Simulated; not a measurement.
## [GeH3]− (SMILES [H][Ge-]([H])[H]): methods side by side

[GeH3]− has 4 atoms, charge -1, and is taken as a singlet. As SMILES, `[H][Ge-]([H])[H]`. The shape comes from GFN2-xTB, which is rough for such elements, and wasn't checked as a minimum.

```xyz
4

Ge   -0.0075    0.0058    0.7680
H     1.4220   -0.0315   -0.2444
H    -0.6775    1.2495   -0.2717
H    -0.7370   -1.2238   -0.2519
```

Quantity: the energy change with the Ge1–H4 bond stretched from 1.756 to 4.391 Å, in eV. The values are calculated.

| level | kind | program | value (eV) | less FCI/STO-3G | CPU time (all runs) |
| --- | --- | --- | --- | --- | --- |
| HF/STO-3G (restricted) | Hartree–Fock | unnamed code | 7.12 | +2.70 | 0.2 s |
| SVWN5/STO-3G (restricted) | LDA | unnamed code | 5.33 | +0.91 | 1.9 s |
| revPBE/STO-3G (restricted) | GGA | unnamed code | 4.90 | +0.48 | 3.4 s |
| r2SCAN/STO-3G (restricted) | meta-GGA | unnamed code | 5.34 | +0.92 | 7.2 s |
| HSE06/STO-3G (restricted) | range-separated hybrid | unnamed code | 5.75 | +1.33 | 2.9 s |
| B2PLYP/STO-3G (restricted) | double hybrid | unnamed code | 4.86 | +0.44 | 2.5 s |
| MP2/STO-3G (restricted) | perturbation theory | unnamed code | 5.74 | +1.32 | 0.25 s |
| CCSD(T)/STO-3G (restricted) | coupled cluster or CI | unnamed code | 3.22 | -1.20 | 0.32 s |
| FCI/STO-3G | exact in the basis | unnamed code | 4.42 | 0.00 | 0.67 s |

FCI/STO-3G is exact within its basis and frozen core, so for wave-function methods in that basis the difference is their error; functionals converge differently with the basis, so for them it is only a difference. Spin-restricted single references rise too steeply as a bond breaks, Hartree–Fock most of all. Perturbation and coupled-cluster corrections on them can overshoot downwards. All-electron rows without a relativistic Hamiltonian named are non-relativistic. Sets without diffuse functions describe the anion poorly. The first shape isn't each level's own minimum. The values span 3.22 to 7.12 eV. All rows use very small basis sets, so even the best lies far from the true value. In the correlated wave-function rows the outer d shell of Ge is correlated, in sets not made for it. Times are those of the runs behind each value, whatever else they computed, on shared processors: orders of magnitude only.

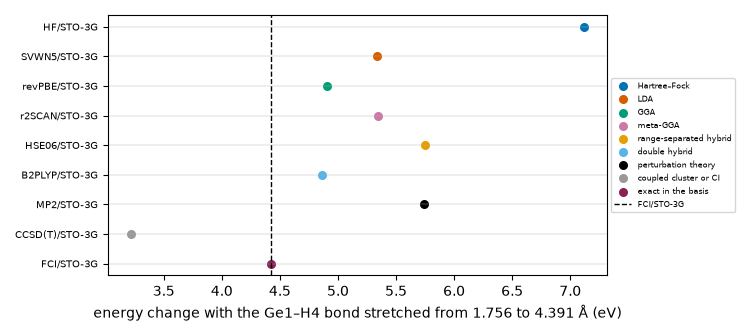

The values of the table, level by level.

Hardware for the timed runs behind this: one thread of Arm Neoverse V1. The hosts were shared with other jobs. The program was a development build.
